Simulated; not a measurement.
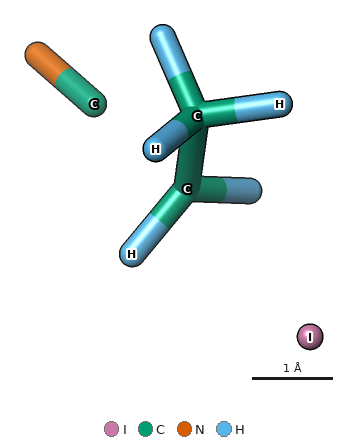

**Figure 1.** The starting structure (stick view, seen at a tilt).

# Geometry relaxation of C3H5IN (charge −1)

- system: C3H5IN, charge −1
- method: RKS PBE0/def2-SVP

The input holds or restrains some coordinates. It belongs to a series of runs on one base structure; here: pulled along the bonds that form and break, towards end A.

**The input**
```yaml
crystal:
  periodic: [false, false, false]
  atoms:
    - { symbol: I, position_ang: [0.0681, -2.6066, 1.365] }
    - { symbol: C, position_ang: [0.4108, -0.364, -0.0678] }
    - { symbol: C, position_ang: [-0.8663, 0.2436, 0.4602] }
    - { symbol: C, position_ang: [0.9836, 1.0552, -1.2548] }
    - { symbol: "N", position_ang: [1.3313, 1.8845, -1.9731] }
    - { symbol: H, position_ang: [0.3691, -1.0888, -0.8542] }
    - { symbol: H, position_ang: [1.2983, -0.3197, 0.5306] }
    - { symbol: H, position_ang: [-0.9699, 1.2919, 0.169] }
    - { symbol: H, position_ang: [-0.8943, 0.201, 1.5468] }
    - { symbol: H, position_ang: [-1.7305, -0.2972, 0.0782] }
total_charge: -1
basis:
  gaussian: { orbitals: def2-SVP }
hamiltonian:
  xc: pbe0
relax:
  f_tol: 0.15
  max_steps: 25
  restrain:
    - { distance: [1, 3], at: 2.82, k: 30.0 }
    - { distance: [1, 0], at: 2.15, k: 30.0 }
output:
  orbitals: {}
```

Run on 2 threads of Intel Xeon @ 2.50GHz (Skylake/Cascade Lake), 16 GiB of memory available, shared host.

Command:
```bash
dft run input.yaml --threads 2 --pin off --max-ram 3072MiB --backend cpu --events-out ev --progress --plain --runs-dir out
```

**Output**
```
The last accepted step is kept in [file] (removed where the run ends without a failure and the disk answers)
Engine: dft, x86_64-unknown-linux-gnu
Functional definition: PBE0
  parameter a = 0.25
  parameter kappa = 0.804
  parameter beta = 0.06672455060314922
  exchange = (1 - a)*pbe_x(kappa = kappa, mu = beta*pi^2/3) + a*exact_x
  correlation = pbe_c(beta = beta)
1309 factors; integrals over basis functions are off by at most 3.1e-4 eV
mean field evaluation 1: about -12771.4099 eV, gradient 3.8e1 eV
mean field evaluation 2: about -12765.1274 eV, gradient 6.6e1 eV
mean field evaluation 4: about -12774.6183 eV, gradient 2.2e0 eV
mean field evaluation 8: about -12774.6788 eV, gradient 1.8e-1 eV
mean field evaluation 16: about -12774.6788 eV, gradient 3.0e-5 eV
mean field -12774.67884420 eV, -469.4607885361 hartree, gradient 3.0e-5 eV, S^2 0.000000; 0 other end points of the search recorded, 0 dependent functions left out
the calculation of the forces begins
reference -12774.67886824 eV, -469.4607894195 hartree; 28, 28 occupied and 79, 79 virtual orbitals, 1309 factors
relax step   1: F+E_penalty+E_count = -12774.67884420 eV  Δ(F+E_penalty+E_count) = +0.000e0 eV  max|allowed force component| = 3.250e0 eV/Å  E_restraint = 15.96529900 eV  max|allowed force component, restraints' pulls added| = 2.953e1 eV/Å  Δτ_max = 0.0000 Å  (28 SCF iters, accepted)
  distance C 1 - C 3 = 1.9368 Å
  distance C 1 - I 0 = 2.6832 Å
these checks for a lower state are left out or cut short: starts, cluster_reference, orbital_swaps, neighbouring_geometries, increment
1309 factors; integrals over basis functions are off by at most 3.1e-4 eV
mean field -12773.88630142 eV, -469.4316631262 hartree, gradient 2.2e-5 eV, S^2 0.000000; 0 other end points of the search recorded, 0 dependent functions left out
the calculation of the forces begins
reference -12773.88632533 eV, -469.4316640046 hartree; 28, 28 occupied and 79, 79 virtual orbitals, 1309 factors
relax step   2: F+E_penalty+E_count = -12773.88630142 eV  Δ(F+E_penalty+E_count) = +7.925e-1 eV  max|allowed force component| = 5.038e0 eV/Å  E_restraint = 6.38544239 eV  max|allowed force component, restraints' pulls added| = 1.855e1 eV/Å  Δτ_max = 0.1966 Å  (36 SCF iters, accepted)
  distance C 1 - C 3 = 2.2256 Å
  distance C 1 - I 0 = 2.4190 Å
these checks for a lower state are left out or cut short: starts, cluster_reference, orbital_swaps, neighbouring_geometries, increment
1309 factors; integrals over basis functions are off by at most 3.5e-4 eV
mean field evaluation 32: about -12773.7586 eV, gradient 2.2e-5 eV
mean field -12773.75859477 eV, -469.4269699932 hartree, gradient 2.2e-5 eV, S^2 0.000000; 0 other end points of the search recorded, 0 dependent functions left out
the calculation of the forces begins
reference -12773.75861853 eV, -469.4269708663 hartree; 28, 28 occupied and 79, 79 virtual orbitals, 1309 factors
relax step   3: F+E_penalty+E_count = -12773.75859477 eV  Δ(F+E_penalty+E_count) = +1.277e-1 eV  max|allowed force component| = 4.011e0 eV/Å  E_restraint = 1.52830749 eV  max|allowed force component, restraints' pulls added| = 7.409e0 eV/Å  Δτ_max = 0.1949 Å  (36 SCF iters, accepted)
  distance C 1 - C 3 = 2.5072 Å
  distance C 1 - I 0 = 2.2136 Å
these checks for a lower state are left out or cut short: starts, cluster_reference, orbital_swaps, neighbouring_geometries, increment
1309 factors; integrals over basis functions are off by at most 4.1e-4 eV
mean field -12774.12995277 eV, -469.4406171479 hartree, gradient 1.8e-5 eV, S^2 0.000000; 0 other end points of the search recorded, 0 dependent functions left out
the calculation of the forces begins
reference -12774.12997687 eV, -469.4406180336 hartree; 28, 28 occupied and 79, 79 virtual orbitals, 1309 factors
relax step   4: F+E_penalty+E_count = -12774.12995277 eV  Δ(F+E_penalty+E_count) = -3.714e-1 eV  max|allowed force component| = 1.440e0 eV/Å  E_restraint = 0.01511461 eV  max|allowed force component, restraints' pulls added| = 9.474e-1 eV/Å  Δτ_max = 0.1948 Å  (32 SCF iters, accepted)
  distance C 1 - C 3 = 2.7899 Å
  distance C 1 - I 0 = 2.1602 Å
these checks for a lower state are left out or cut short: starts, cluster_reference, orbital_swaps, neighbouring_geometries, increment
1309 factors; integrals over basis functions are off by at most 4.0e-4 eV
mean field -12774.28067701 eV, -469.4461561616 hartree, gradient 8.0e-6 eV, S^2 0.000000; 0 other end points of the search recorded, 0 dependent functions left out
the calculation of the forces begins
reference -12774.28070106 eV, -469.4461570456 hartree; 28, 28 occupied and 79, 79 virtual orbitals, 1309 factors
relax step   5: F+E_penalty+E_count = -12774.28067701 eV  Δ(F+E_penalty+E_count) = -1.507e-1 eV  max|allowed force component| = 2.337e0 eV/Å  E_restraint = 0.01526556 eV  max|allowed force component, restraints' pulls added| = 2.113e0 eV/Å  Δτ_max = 0.1915 Å  (32 SCF iters, accepted)
  distance C 1 - C 3 = 2.8422 Å
  distance C 1 - I 0 = 2.1729 Å
these checks for a lower state are left out or cut short: starts, cluster_reference, orbital_swaps, neighbouring_geometries, increment
1309 factors; integrals over basis functions are off by at most 4.0e-4 eV
mean field -12774.30922469 eV, -469.4472052697 hartree, gradient 2.1e-5 eV, S^2 0.000000; 0 other end points of the search recorded, 0 dependent functions left out
the calculation of the forces begins
reference -12774.30924869 eV, -469.4472061514 hartree; 28, 28 occupied and 79, 79 virtual orbitals, 1309 factors
relax step   6: F+E_penalty+E_count = -12774.30922469 eV  Δ(F+E_penalty+E_count) = -2.855e-2 eV  max|allowed force component| = 1.871e0 eV/Å  E_restraint = 0.01540609 eV  max|allowed force component, restraints' pulls added| = 1.639e0 eV/Å  Δτ_max = 0.0499 Å  (32 SCF iters, accepted)
  distance C 1 - C 3 = 2.8412 Å
  distance C 1 - I 0 = 2.1740 Å
these checks for a lower state are left out or cut short: starts, cluster_reference, orbital_swaps, neighbouring_geometries, increment
1309 factors; integrals over basis functions are off by at most 4.0e-4 eV
mean field -12774.33085506 eV, -469.4480001711 hartree, gradient 1.2e-5 eV, S^2 0.000000; 0 other end points of the search recorded, 0 dependent functions left out
the calculation of the forces begins
reference -12774.33087914 eV, -469.4480010560 hartree; 28, 28 occupied and 79, 79 virtual orbitals, 1309 factors
relax step   7: F+E_penalty+E_count = -12774.33085506 eV  Δ(F+E_penalty+E_count) = -2.163e-2 eV  max|allowed force component| = 8.017e-1 eV/Å  E_restraint = 0.00979002 eV  max|allowed force component, restraints' pulls added| = 6.109e-1 eV/Å  Δτ_max = 0.0872 Å  (31 SCF iters, accepted)
  distance C 1 - C 3 = 2.8289 Å
  distance C 1 - I 0 = 2.1740 Å
these checks for a lower state are left out or cut short: starts, cluster_reference, orbital_swaps, neighbouring_geometries, increment
1309 factors; integrals over basis functions are off by at most 4.0e-4 eV
mean field evaluation 64: about -12774.3354 eV, gradient 2.4e-1 eV
mean field -12774.33557935 eV, -469.4481737856 hartree, gradient 2.0e-5 eV, S^2 0.000000; 0 other end points of the search recorded, 0 dependent functions left out
the calculation of the forces begins
reference -12774.33560336 eV, -469.4481746678 hartree; 28, 28 occupied and 79, 79 virtual orbitals, 1309 factors
relax step   8: F+E_penalty+E_count = -12774.33557935 eV  Δ(F+E_penalty+E_count) = -4.724e-3 eV  max|allowed force component| = 6.008e-1 eV/Å  E_restraint = 0.00987258 eV  max|allowed force component, restraints' pulls added| = 3.096e-2 eV/Å  Δτ_max = 0.0248 Å  (32 SCF iters, accepted)
  distance C 1 - C 3 = 2.8322 Å
  distance C 1 - I 0 = 2.1726 Å
```

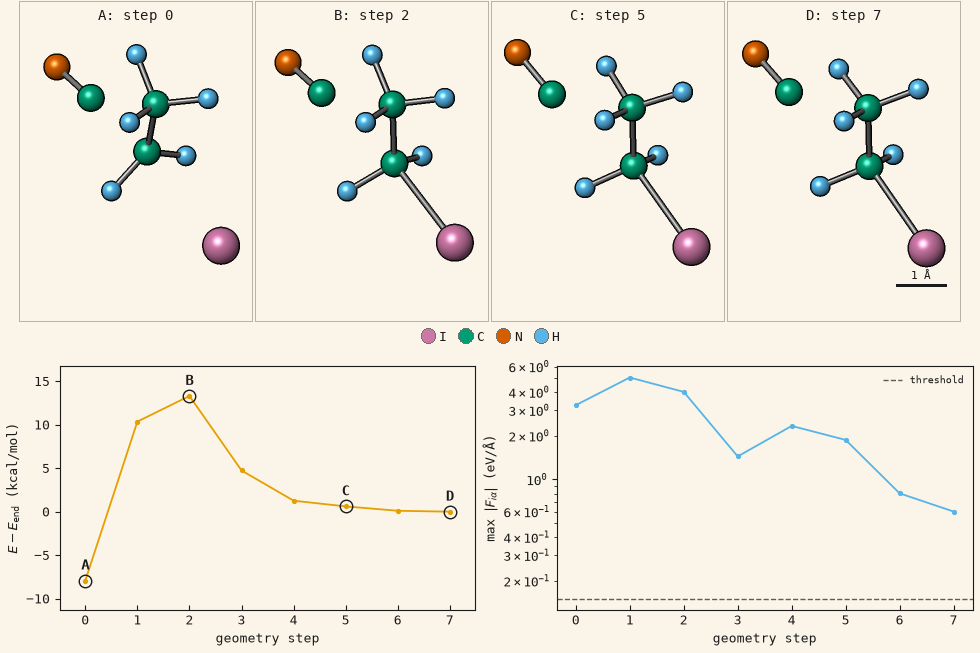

**Figure 2.** Frames of the restrained relaxation (ball-and-stick view, seen at a tilt) above the curves, on which the letters mark them (the first geometry is step 0 here and step 1 in the log).

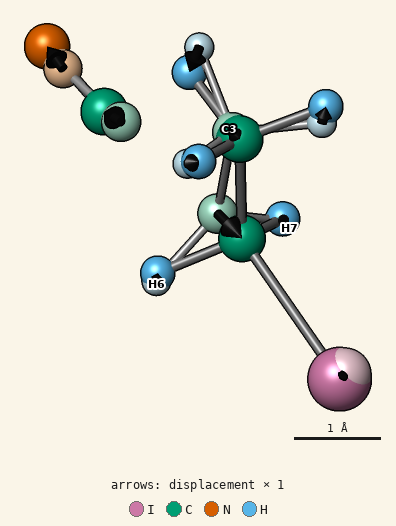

**Figure 3.** Start (faint) and end (solid) with the displacements as black arrows, at true length (ball-and-stick view, seen at a tilt). The two geometries are laid on each other by the best rigid fit. C2 moves most after the best rigid fit: 0.52 Å. Largest moves by element: C 0.52 Å, N 0.40 Å, H 0.36 Å, I 0.09 Å. Among the contacts that change: I1–C2 2.683 → 2.173 Å, C4–N5 1.151 → 1.175 Å, C2–H6 1.070 → 1.092 Å, C3–H10 1.089 → 1.101 Å. Among the angles that change: H6–C2–H7 118.1° → 107.2°, C3–C2–H6 119.8° → 113.6°, C2–C3–H8 111.9° → 105.7°. After 7 geometry steps the energy has risen by 7.92 kcal/mol. The largest force component goes from 3.2 to 0.6 eV/Å. (Atoms are counted from 1 in the order of the input.)

```
1309 factors; integrals over basis functions are off by at most 4.0e-4 eV
mean field -12774.33557935 eV, -469.4481737856 hartree, gradient 2.0e-5 eV, S^2 0.000000; 1 other end points of the search recorded, 0 dependent functions left out
the calculation of the forces begins
reference -12774.33560336 eV, -469.4481746678 hartree; 28, 28 occupied and 79, 79 virtual orbitals, 1309 factors
Total energy: -12774.33560336 eV, -469.4481746678 hartree
Atom 0 at     0.122592    -2.636786     1.300427 Å, force    -0.046133    -0.600846     0.332881 eV/Å
Atom 1 at     0.252167    -0.746234     0.237806 Å, force    -0.053498     0.323068    -0.100408 eV/Å
Atom 2 at    -0.930177     0.130142     0.553433 Å, force    -0.017622    -0.003392     0.005301 eV/Å
Atom 3 at     1.221305     1.272130    -1.496589 Å, force     0.125680     0.258365    -0.220140 eV/Å
Atom 4 at     1.439971     2.212662    -2.166443 Å, force     0.000123     0.005234    -0.001778 eV/Å
Atom 5 at     0.332338    -1.006718    -0.819382 Å, force    -0.000396    -0.009973    -0.011061 eV/Å
Atom 6 at     1.208645    -0.312844     0.537981 Å, force     0.004113     0.005938    -0.003122 eV/Å
Atom 7 at    -0.774516     1.058768    -0.018057 Å, force    -0.004710     0.010928    -0.005540 eV/Å
Atom 8 at    -0.993513     0.364011     1.627528 Å, force    -0.001938     0.006041    -0.001625 eV/Å
Atom 9 at    -1.878612    -0.335230     0.243197 Å, force    -0.005617     0.004638     0.005492 eV/Å
Dipole moment:    -0.859070    -2.134013     1.715041 e Å
```

**Trajectory as extended XYZ (Å, eV, eV/Å), 8 frames, from step=1 to step=8**
```
10
Properties=species:S:1:pos:R:3:forces:R:3 step=1 energy=-12774.67884
I     0.0681   -2.6066    1.3650   -0.1372  -1.3987   0.8303
C     0.4108   -0.3640   -0.0678    0.3680   3.2496  -2.0046
C    -0.8663    0.2436    0.4602   -0.0835   0.1522   0.0474
C     0.9836    1.0552   -1.2548   -0.9309  -2.5037   2.0518
N     1.3313    1.8845   -1.9731    0.5828   1.3518  -1.1765
H     0.3691   -1.0888   -0.8542    0.0705  -0.5376  -0.2295
H     1.2983   -0.3197    0.5306    0.4364  -0.2156   0.3142
H    -0.9699    1.2919    0.1690    0.0245   0.2507  -0.1384
H    -0.8943    0.2010    1.5468   -0.0455  -0.1393   0.3316
H    -1.7305   -0.2972    0.0782   -0.2849  -0.2094  -0.0264
10
Properties=species:S:1:pos:R:3:forces:R:3 step=2 energy=-12773.88630
I     0.0780   -2.5482    1.3269   -0.1936  -1.1905   0.7632
C     0.3606   -0.5137    0.0493    0.2947   1.3482  -0.9327
C    -0.8740    0.2407    0.4674   -0.1268  -0.1824   0.2500
C     1.0113    1.1231   -1.3112   -1.8878  -5.0071   4.1838
N     1.3502    1.9296   -2.0121    2.0915   5.0382  -4.3545
H     0.3687   -1.1011   -0.8567    0.1264   0.0804  -0.1476
H     1.3053   -0.3257    0.5391    0.1353   0.0638  -0.0821
H    -0.9650    1.2921    0.1658    0.4110  -0.0859  -0.2468
H    -0.8990    0.2013    1.5521   -0.3638   0.0561   0.5329
H    -1.7359   -0.2982    0.0793   -0.4869  -0.1208   0.0338
10
Properties=species:S:1:pos:R:3:forces:R:3 step=3 energy=-12773.75859
I     0.0756   -2.5358    1.3222   -0.2452  -0.9916   0.6989
C     0.3154   -0.6649    0.1636    0.8334   1.1353  -1.2118
C    -0.8774    0.2319    0.4752   -0.0735  -0.7794   0.4953
C     1.0386    1.1869   -1.3641   -1.2095  -3.5256   2.8832
N     1.3795    2.0015   -2.0739    1.6304   4.0112  -3.4564
H     0.3712   -1.0911   -0.8581    0.0926   0.4927   0.6070
H     1.3031   -0.3205    0.5322   -0.6199  -0.1462  -0.3911
H    -0.9524    1.2857    0.1602    0.7884  -0.3965  -0.3453
H    -0.9087    0.2046    1.5613   -0.6092   0.2155   0.6146
H    -1.7447   -0.2985    0.0811   -0.5877  -0.0155   0.1056
10
Properties=species:S:1:pos:R:3:forces:R:3 step=4 energy=-12774.12995
I     0.0435   -2.5803    1.3689   -0.0400  -0.6800   0.3716
C     0.2876   -0.7591    0.2329    0.5410   1.4404  -1.1486
C    -0.8932    0.1687    0.5224   -0.0899  -0.3834   0.2966
C     1.1171    1.2888   -1.4706   -0.0692  -0.6897   0.4646
N     1.4312    2.1455   -2.1945    0.3142   0.9474  -0.7745
H     0.3755   -1.0564   -0.8363   -0.0948   0.1393   0.6705
H     1.2716   -0.3227    0.5148   -0.5661  -0.3060  -0.0600
H    -0.8610    1.2095    0.1339    0.6411  -0.6572  -0.1435
H    -0.9779    0.2133    1.6158   -0.3650   0.1519   0.1709
H    -1.7943   -0.3074    0.1126   -0.2714   0.0374   0.1524
10
Properties=species:S:1:pos:R:3:forces:R:3 step=5 energy=-12774.28068
I     0.0806   -2.5911    1.3336    0.0251  -0.7559   0.3586
C     0.2651   -0.7274    0.2317    0.1705   0.2609  -0.2379
C    -0.9290    0.1286    0.5652    0.0159   0.3892  -0.1460
C     1.2839    1.2386   -1.5502    0.3270   2.3374  -1.5878
N     1.4009    2.2284   -2.2171   -0.2522  -2.1130   1.4274
H     0.3474   -1.0239   -0.8238   -0.0447   0.1667   0.2424
H     1.2353   -0.3064    0.5343   -0.2700  -0.0465  -0.0764
H    -0.7876    1.1278    0.0996    0.0397  -0.3373   0.0709
H    -1.0407    0.2425    1.6571   -0.0123   0.0676  -0.0994
H    -1.8557   -0.3171    0.1694    0.0009   0.0309   0.0482
10
Properties=species:S:1:pos:R:3:forces:R:3 step=6 energy=-12774.30923
I     0.1065   -2.6182    1.3215   -0.0602  -0.6607   0.3650
C     0.2592   -0.7384    0.2402    0.1973   0.2754  -0.2650
C    -0.9264    0.1381    0.5562    0.0184   0.1422  -0.0908
C     1.2685    1.2397   -1.5321    0.2763   1.8713  -1.2806
N     1.3743    2.2283   -2.1925   -0.1817  -1.6388   1.1018
H     0.3504   -1.0318   -0.8146   -0.0717   0.1651   0.2046
H     1.2312   -0.3245    0.5437   -0.2582   0.0013  -0.0623
H    -0.7633    1.1148    0.0624    0.0482  -0.1929   0.0226
H    -1.0369    0.2900    1.6420    0.0035   0.0332  -0.0341
H    -1.8633   -0.2981    0.1731    0.0282   0.0038   0.0389
10
Properties=species:S:1:pos:R:3:forces:R:3 step=7 energy=-12774.33086
I     0.1165   -2.6400    1.3056   -0.0266  -0.5587   0.3152
C     0.2573   -0.7492    0.2421   -0.0282   0.3890  -0.2112
C    -0.9282    0.1305    0.5554   -0.0350  -0.0778   0.0163
C     1.1995    1.2764   -1.4934    0.2875   0.8017  -0.6300
N     1.4423    2.2070   -2.1793   -0.1443  -0.5365   0.3985
H     0.3455   -1.0104   -0.8176   -0.0725   0.0083   0.0842
H     1.2191   -0.3116    0.5306   -0.0983  -0.0357   0.0544
H    -0.7680    1.0666    0.0014    0.0436   0.0457  -0.0475
H    -1.0058    0.3518    1.6322    0.0064  -0.0237  -0.0271
H    -1.8781   -0.3212    0.2228    0.0674  -0.0123   0.0473
10
Properties=species:S:1:pos:R:3:forces:R:3 step=8 energy=-12774.33558
I     0.1226   -2.6368    1.3004   -0.0461  -0.6008   0.3329
C     0.2522   -0.7462    0.2378   -0.0535   0.3231  -0.1004
C    -0.9302    0.1301    0.5534   -0.0176  -0.0034   0.0053
C     1.2213    1.2721   -1.4966    0.1257   0.2584  -0.2201
N     1.4400    2.2127   -2.1664    0.0001   0.0052  -0.0018
H     0.3323   -1.0067   -0.8194   -0.0004  -0.0100  -0.0111
H     1.2086   -0.3128    0.5380    0.0041   0.0059  -0.0031
H    -0.7745    1.0588   -0.0181   -0.0047   0.0109  -0.0055
H    -0.9935    0.3640    1.6275   -0.0019   0.0060  -0.0016
H    -1.8786   -0.3352    0.2432   -0.0056   0.0046   0.0055
```

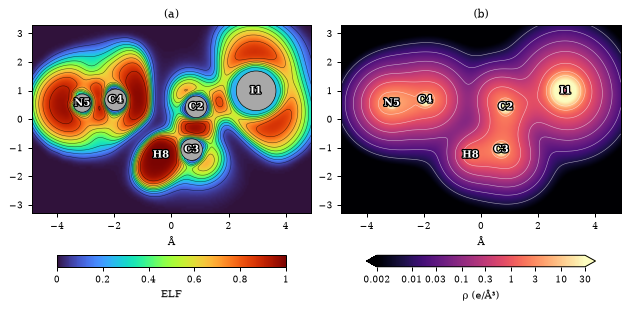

**Figure 4.** (a) ELF; (b) total electron density on the plane of atoms C2, C3 and H8. Grey discs, where drawn, cover atomic cores. The section cuts through I, C, N and H sites. C–N (1.18 Å): ρ at the midpoint is about 3.5 e/Å³; the ELF peaks at about 0.90 between the atoms (a multiple bond by its length, whose ELF region spreads away from the axis). C–C (1.51 Å): ρ is about 1.7 e/Å³ halfway; the ELF peaks at about 0.95 between the atoms, which marks a shared electron pair. C–H (1.10 Å): ρ is about 1.9 e/Å³ halfway; the ELF climbs to about 1 towards the hydrogen, as it does in any bond to H; a covalent bond by its length.

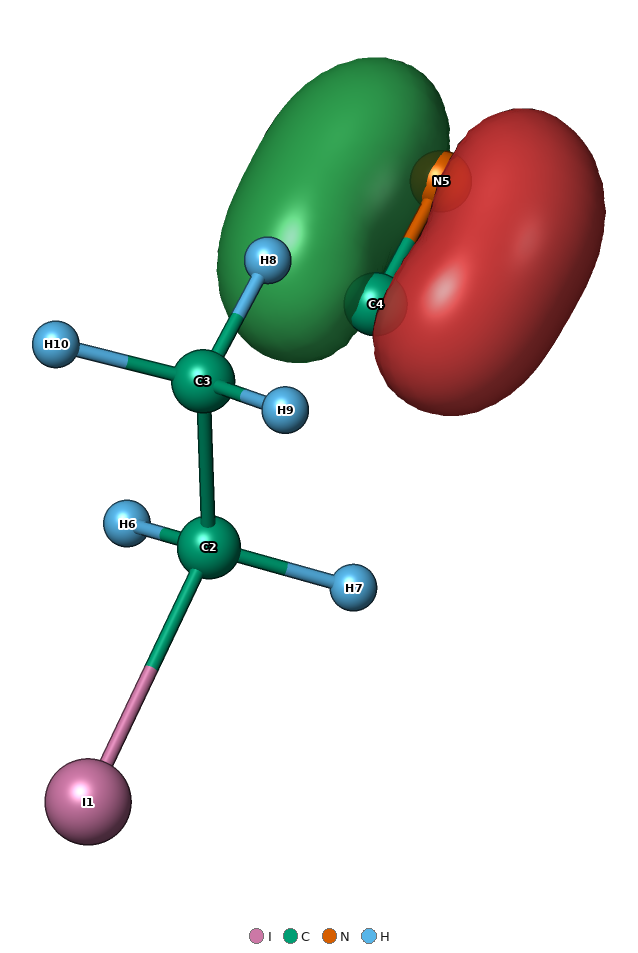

**Figure 5.** The HOMO−1 at ±0.2 Å⁻³ᐟ² (green and red are the two phases), seen at an oblique angle. Its energy is −2.47 eV.

**Results in brief**

| quantity | value |
| --- | --- |
| outcome | converged under the restraints of the input |
| total energy | −12774.3356 eV |
| mean-field energy | −12774.3356 eV |
| largest force (length of the vector) at the end, held atoms and coordinates included | 0.688 eV/Å |
| wall time | 52 s (CPU time 99 s) |
| peak memory | 0.28 GiB |
